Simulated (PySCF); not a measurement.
**C2H7NOSi: a changed input and its effect**

System: C2H7NOSi, SMILES CC(=O)[SiH2]N.
Method of run 1: GIAO PBE0/pcSseg-1 NMR shielding, non-relativistic, gas phase (PySCF 2.14.0).

The geometry comes from this level: PBE0-D3(BJ)/def2-SVP. Text and figures count atoms from 1; the logs count them from 0 in places.

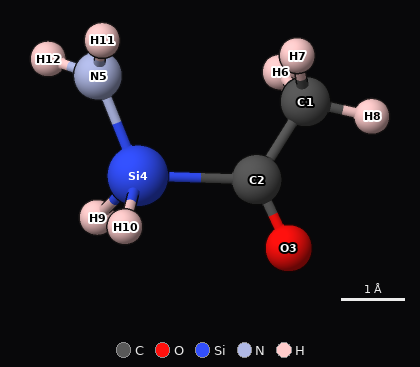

The structure (ball-and-stick view, seen at a tilt; atoms are numbered from 1 in the order of the input). Bond lengths as drawn: C–C 1.50 Å, C–H 1.10 Å, C–O 1.21 Å, C–Si 1.94 Å, H–N 1.01 Å, H–Si 1.49 to 1.50 Å and N–Si 1.73 Å.

## The input, run 1
```
{"job": {"kind": "nmr", "xc": "PBE0", "basis": "pcSseg-1"}, "charge": 0, "multiplicity": 1}
C     -1.679605     0.216845     0.670429
C     -0.792938    -0.893701     0.176840
O     -1.178654    -2.039212     0.078262
Si     1.061575    -0.571807    -0.278169
N      1.511457     1.097970    -0.225826
H     -1.258145     0.637419     1.598526
H     -1.696264     1.045165    -0.056346
H     -2.696962    -0.157427     0.852179
H      1.875240    -1.274227     0.757573
H      1.260675    -1.225343    -1.609254
H      1.313563     1.734701    -0.988065
H      2.317266     1.400047     0.307128
```

The first line tells a small driver script what to run in PySCF; the rest is the geometry in Å.

Command:
```bash
OMP_NUM_THREADS=1 python <driver script> task.json out
```

Hardware: 1 CPU thread, shared host.

## Output (run 1)
```
coarse grid: 10288 points
cycle   1  E = -499.3345683759  dE =  4.151e-01  |g| = 8.182e-01  |ddm| = 3.028e+00
cycle   2  E = -498.9075994843  dE =  4.270e-01  |g| = 1.671e+00  |ddm| = 2.051e+00
cycle   3  E = -499.4613591739  dE = -5.538e-01  |g| = 2.117e-01  |ddm| = 1.604e+00
cycle   4  E = -499.4699991977  dE = -8.640e-03  |g| = 7.479e-02  |ddm| = 2.007e-01
cycle   5  E = -499.4710893896  dE = -1.090e-03  |g| = 1.679e-02  |ddm| = 6.690e-02
cycle   6  E = -499.4711516619  dE = -6.227e-05  |g| = 5.026e-03  |ddm| = 1.672e-02
cycle   7  E = -499.4711571413  dE = -5.479e-06  |g| = 1.157e-03  |ddm| = 4.866e-03
final grid: 94152 points
cycle   8  E = -499.5070881283  dE = -2.337e-07  |g| = 1.286e-02  |ddm| = 1.806e-02
cycle   9  E = -499.5069920154  dE =  9.611e-05  |g| = 2.590e-02  |ddm| = 2.543e-02
cycle  10  E = -499.5071190586  dE = -1.270e-04  |g| = 2.058e-03  |ddm| = 1.800e-02
cycle  11  E = -499.5071199039  dE = -8.454e-07  |g| = 2.183e-04  |ddm| = 1.410e-03
cycle  12  E = -499.5071199124  dE = -8.505e-09  |g| = 1.131e-04  |ddm| = 3.287e-04
cycle  13  E = -499.5071199154  dE = -2.916e-09  |g| = 1.929e-05  |ddm| = 1.031e-04
cycle  14  E = -499.5071199154  dE = -9.402e-11  |g| = 2.649e-06  |ddm| = 2.535e-05
converged SCF energy = -499.5071199154

GIAO shielding tensors (ppm)
atom      isotropic    diamagn.    paramagn.     s11        s22        s33       span
  0 C      144.334     251.074    -106.740    109.820    138.632    184.550     74.730
  1 C      -62.006     254.645    -316.651   -171.391   -110.093     95.467    266.857
  2 O     -511.575     398.721    -910.296  -1382.461   -508.532    356.268   1738.730
  3 Si     413.085     879.803    -466.719    359.427    393.745    486.082    126.654
  4 N      257.581     318.274     -60.693    230.711    264.958    277.073     46.362
  5 H       28.516      29.762      -1.246     25.534     28.926     31.089      5.555
  6 H       28.578      30.519      -1.940     25.455     29.662     30.618      5.163
  7 H       29.147      28.604       0.543     26.689     27.224     33.528      6.839
  8 H       26.957      29.021      -2.064     23.904     25.926     31.041      7.137
  9 H       26.773      28.736      -1.962     22.838     25.910     31.572      8.734
 10 H       31.042      31.249      -0.207     24.425     26.649     42.052     17.627
 11 H       30.571      30.011       0.559     23.728     26.226     41.758     18.030
```

The input of run 2 differs as follows (lines with − go, lines with + come):
```diff
-"basis": "pcSseg-1"
+"basis": "pcSseg-2"
+"pop": false
```

How does run 2 compare with run 1?

The total energy of run 2 is 85.7 kcal/mol lower, which measures the change of settings and not a stability. The HOMO goes from −6.51 to −6.58 eV. The LUMO goes from −0.91 to −1.06 eV. The dipole moment goes from 3.89 to 3.83 D. Of all shieldings, the largest change is that of O3, by +20.1 ppm. The number of SCF iterations is the same. The basis functions go from 127 to 285.

## Output (run 2)
```
coarse grid: 10288 points
cycle   1  E = -499.4994967191  dE =  3.980e-01  |g| = 8.387e-01  |ddm| = 2.384e+00
cycle   2  E = -499.0267181464  dE =  4.728e-01  |g| = 1.741e+00  |ddm| = 2.820e+00
cycle   3  E = -499.6299485884  dE = -6.032e-01  |g| = 2.295e-01  |ddm| = 2.370e+00
cycle   4  E = -499.6398787606  dE = -9.930e-03  |g| = 8.400e-02  |ddm| = 1.897e-01
cycle   5  E = -499.6412515481  dE = -1.373e-03  |g| = 1.881e-02  |ddm| = 6.548e-02
cycle   6  E = -499.6413270889  dE = -7.554e-05  |g| = 5.659e-03  |ddm| = 1.599e-02
cycle   7  E = -499.6413339508  dE = -6.862e-06  |g| = 1.307e-03  |ddm| = 6.115e-03
final grid: 94152 points
cycle   8  E = -499.6436993438  dE = -4.725e-05  |g| = 1.185e-02  |ddm| = 3.895e-02
cycle   9  E = -499.6436198766  dE =  7.947e-05  |g| = 2.365e-02  |ddm| = 2.016e-02
cycle  10  E = -499.6437256056  dE = -1.057e-04  |g| = 2.253e-03  |ddm| = 1.508e-02
cycle  11  E = -499.6437266083  dE = -1.003e-06  |g| = 2.812e-04  |ddm| = 1.716e-03
cycle  12  E = -499.6437266199  dE = -1.153e-08  |g| = 1.614e-04  |ddm| = 3.333e-04
cycle  13  E = -499.6437266257  dE = -5.817e-09  |g| = 2.807e-05  |ddm| = 1.378e-04
cycle  14  E = -499.6437266259  dE = -1.771e-10  |g| = 3.762e-06  |ddm| = 2.929e-05
converged SCF energy = -499.6437266259

GIAO shielding tensors (ppm)
atom      isotropic    diamagn.    paramagn.     s11        s22        s33       span
  0 C      143.480     245.083    -101.604    107.104    139.392    183.942     76.838
  1 C      -71.549     251.336    -322.885   -190.273   -118.811     94.437    284.711
  2 O     -491.454     392.298    -883.752  -1338.612   -500.214    364.465   1703.077
  3 Si     403.474     877.692    -474.218    348.827    382.628    478.967    130.140
  4 N      253.095     316.341     -63.246    231.737    258.823    268.725     36.988
  5 H       28.623      29.704      -1.080     25.672     29.236     30.962      5.291
  6 H       28.631      30.502      -1.871     25.563     29.862     30.467      4.904
  7 H       29.110      28.455       0.655     27.037     27.237     33.056      6.019
  8 H       26.851      29.696      -2.845     23.978     25.827     30.748      6.770
  9 H       26.643      29.476      -2.832     23.038     25.693     31.199      8.161
 10 H       30.846      31.565      -0.719     24.823     26.278     41.436     16.613
 11 H       30.367      30.260       0.107     23.840     26.050     41.211     17.371
```

## The two runs side by side

| quantity | run 1 | run 2 |
| --- | --- | --- |
| outcome | converged | converged |
| total energy (hartree) | −499.507120 | −499.643727 |
| HOMO (eV) | −6.51 | −6.58 |
| LUMO (eV) | −0.91 | −1.06 |
| dipole moment (D) | 3.89 | 3.83 |
| shielding of C1 (ppm) | 144.3 | 143.5 |
| shielding of C2 (ppm) | −62.0 | −71.5 |
| shielding of O3 (ppm) | −511.6 | −491.5 |
| shielding of Si4 (ppm) | 413.1 | 403.5 |
| shielding of N5 (ppm) | 257.6 | 253.1 |
| shielding of H11 (ppm) | 31.0 | 30.8 |
| shielding of H12 (ppm) | 30.6 | 30.4 |
| SCF iterations | 14 | 14 |
| basis functions | 127 | 285 |
| wall time (shared host) | 11 s | 37 s |

Hardware used for the timed runs behind this: one thread of Arm Neoverse V1. The machines were shared with other jobs.
